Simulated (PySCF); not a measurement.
**NMR shielding calculation, with input and output: C2H10O2Si3**

The run: NMR shielding calculation of C2H10O2Si3. Method and program: GIAO PBE0/pcSseg-1 NMR shielding, non-relativistic, gas phase (PySCF 2.14.0).

The geometry comes from this level: PBE0-D3(BJ)/def2-SVP. It belongs to a series of runs on one base structure; here: H on Si replaced by COCH3. Figures and captions count atoms from 1; the log counts them from 0 in places.

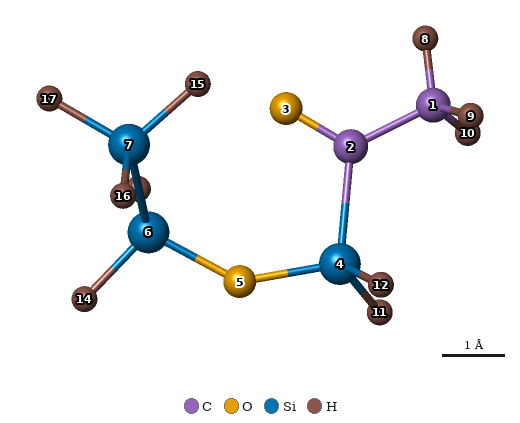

Figure 1. The structure as given in the input (ball-and-stick view, seen at a tilt; atoms are numbered from 1 in the order of the input).

## Input
```
{"job": {"kind": "nmr", "xc": "PBE0", "basis": "pcSseg-1"}, "charge": 0, "multiplicity": 1}
C     -2.812258    -0.456425     0.769959
C     -1.450825    -0.312194     0.154537
O     -0.610194    -1.186018     0.235704
Si    -0.916222     1.276958    -0.813688
O      0.625580     0.988178    -1.307926
Si     1.840000    -0.165650    -1.209249
Si     2.655023    -0.360302     0.982745
H     -2.897400    -1.421697     1.288533
H     -2.993750     0.369753     1.477200
H     -3.585951    -0.379676    -0.011948
H     -1.826340     1.500551    -1.975530
H     -0.982014     2.461304     0.093746
H      1.404911    -1.472675    -1.782303
H      2.950262     0.354393    -2.067174
H      1.579221    -0.649263     1.977152
H      3.326865     0.919537     1.376241
H      3.676406    -1.454098     1.040304
```

The first line tells a small driver script what to run in PySCF; the rest is the geometry in Å.

Hardware: 1 CPU thread, shared host.

Run as:
```bash
OMP_NUM_THREADS=1 python <driver script> task.json out
```

## What the program printed
```
coarse grid: 15416 points
cycle   1  E = -1100.2706855724  dE =  4.734e-01  |g| = 1.024e+00  |ddm| = 3.671e+00
cycle   2  E = -1099.5878508879  dE =  6.828e-01  |g| = 2.115e+00  |ddm| = 2.776e+00
cycle   3  E = -1100.4596585921  dE = -8.718e-01  |g| = 2.132e-01  |ddm| = 2.217e+00
cycle   4  E = -1100.4660367195  dE = -6.378e-03  |g| = 1.338e-01  |ddm| = 2.389e-01
cycle   5  E = -1100.4691381002  dE = -3.101e-03  |g| = 2.993e-02  |ddm| = 1.099e-01
cycle   6  E = -1100.4693289332  dE = -1.908e-04  |g| = 5.771e-03  |ddm| = 3.013e-02
cycle   7  E = -1100.4693361503  dE = -7.217e-06  |g| = 1.209e-03  |ddm| = 6.306e-03
final grid: 134336 points
cycle   8  E = -1100.5291759534  dE =  2.442e-06  |g| = 1.371e-02  |ddm| = 1.897e-02
cycle   9  E = -1100.5290745530  dE =  1.014e-04  |g| = 2.701e-02  |ddm| = 2.663e-02
cycle  10  E = -1100.5292090273  dE = -1.345e-04  |g| = 2.233e-03  |ddm| = 1.923e-02
cycle  11  E = -1100.5292099829  dE = -9.556e-07  |g| = 4.608e-04  |ddm| = 1.947e-03
cycle  12  E = -1100.5292100186  dE = -3.575e-08  |g| = 1.306e-04  |ddm| = 4.600e-04
cycle  13  E = -1100.5292100224  dE = -3.725e-09  |g| = 2.105e-05  |ddm| = 1.177e-04
cycle  14  E = -1100.5292100225  dE = -1.035e-10  |g| = 5.208e-06  |ddm| = 2.777e-05
```

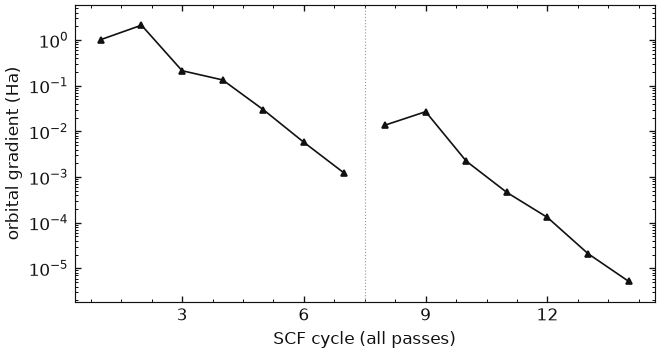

Figure 2. Convergence of the self-consistent field: orbital gradient against the SCF cycle. The dotted line marks the change from a coarse to the final integration grid. The first 7 cycles use a coarse grid, the final grid takes over at cycle 8, and the field converges after 14 cycles in all.

```
converged SCF energy = -1100.5292100225

GIAO shielding tensors (ppm)
atom      isotropic    diamagn.    paramagn.     s11        s22        s33       span
  0 C      148.554     253.375    -104.821    116.171    139.953    189.539     73.368
  1 C      -61.251     257.218    -318.469   -172.067   -112.038    100.354    272.421
  2 O     -501.147     406.431    -907.577  -1341.300   -509.012    346.872   1688.172
  3 Si     400.368     881.612    -481.244    344.516    366.171    490.417    145.902
  4 O      339.100     400.325     -61.224    272.282    360.798    384.222    111.940
  5 Si     369.800     878.538    -508.738    302.747    349.043    457.610    154.863
  6 Si     455.912     881.270    -425.358    442.267    457.314    468.156     25.889
  7 H       28.948      28.907       0.040     26.145     27.395     33.303      7.158
  8 H       28.813      29.479      -0.666     26.527     28.304     31.607      5.080
  9 H       28.850      28.318       0.532     26.250     28.245     32.056      5.806
 10 H       26.247      29.335      -3.088     22.573     25.193     30.975      8.402
 11 H       26.281      30.309      -4.027     22.797     25.289     30.757      7.960
 12 H       25.605      29.734      -4.129     22.769     24.045     30.002      7.233
 13 H       25.860      27.748      -1.888     22.264     24.913     30.403      8.139
 14 H       27.878      31.122      -3.243     24.558     27.165     31.911      7.353
 15 H       27.751      29.429      -1.679     24.890     25.612     32.750      7.860
 16 H       27.841      28.791      -0.950     25.064     25.364     33.093      8.029
```

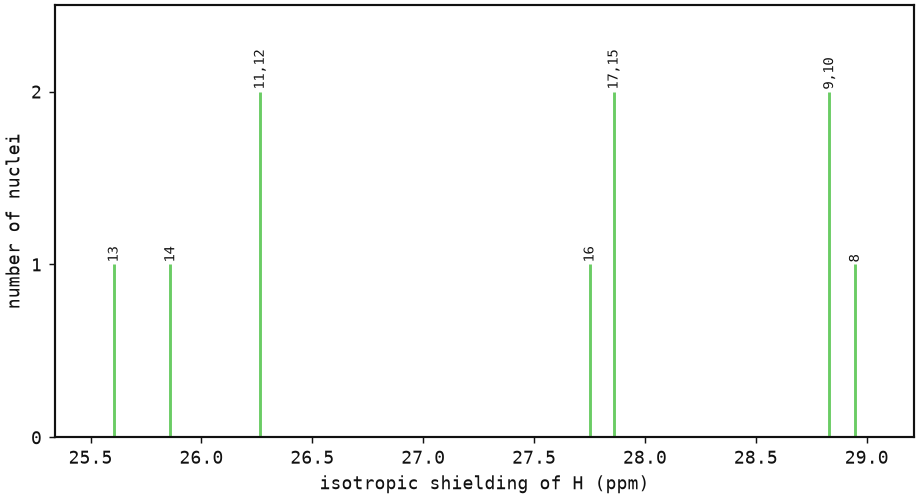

Figure 3. Isotropic shieldings of the hydrogen nuclei in this fixed geometry, labelled by atom number; shielding grows to the right, so chemical shift grows to the left. The least shielded is H13 (25.6 ppm), the most shielded H8 (28.9 ppm).

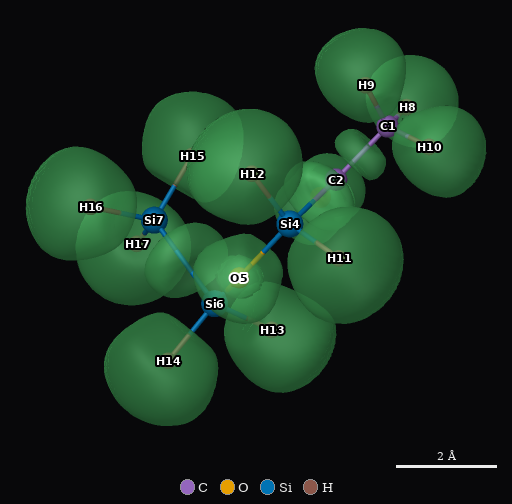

Figure 4. Isosurface of the electron localisation function at 0.75 (green), seen at an oblique angle. Only the valence region is drawn (cores and ρ < 0.01 e/Å³ removed). Values along some short contacts: C–O (1.22 Å): the ELF peaks at about 0.85 between the atoms; a multiple bond by its length, whose ELF region spreads away from the axis. C–C (1.50 Å): the ELF peaks at about 0.95 between the atoms (a covalent bond).

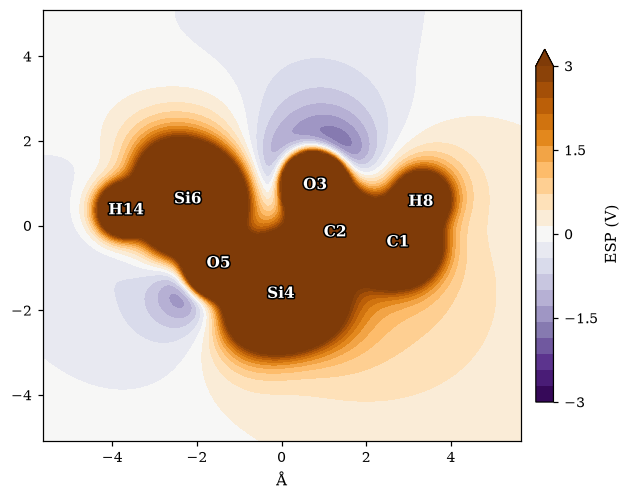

Figure 5. Electrostatic potential on the plane of atoms Si4, O5 and Si6. The section cuts through C, O, Si and H sites.

## Results in brief

```csv
quantity,value
outcome,converged
total energy,−1100.529210 hartree
HOMO,−7.15 eV
LUMO,−1.39 eV
dipole moment,3.00 D
"isotropic shielding, C",−61.3 to 148.6 ppm
"isotropic shielding, O",−501.1 to 339.1 ppm
"isotropic shielding, Si",369.8 to 455.9 ppm
"isotropic shielding, H",25.6 to 28.9 ppm
wall time,33 s
peak memory,0.97 GiB
```

Hardware: one thread of Arm Neoverse V2. The machine was shared with other jobs.
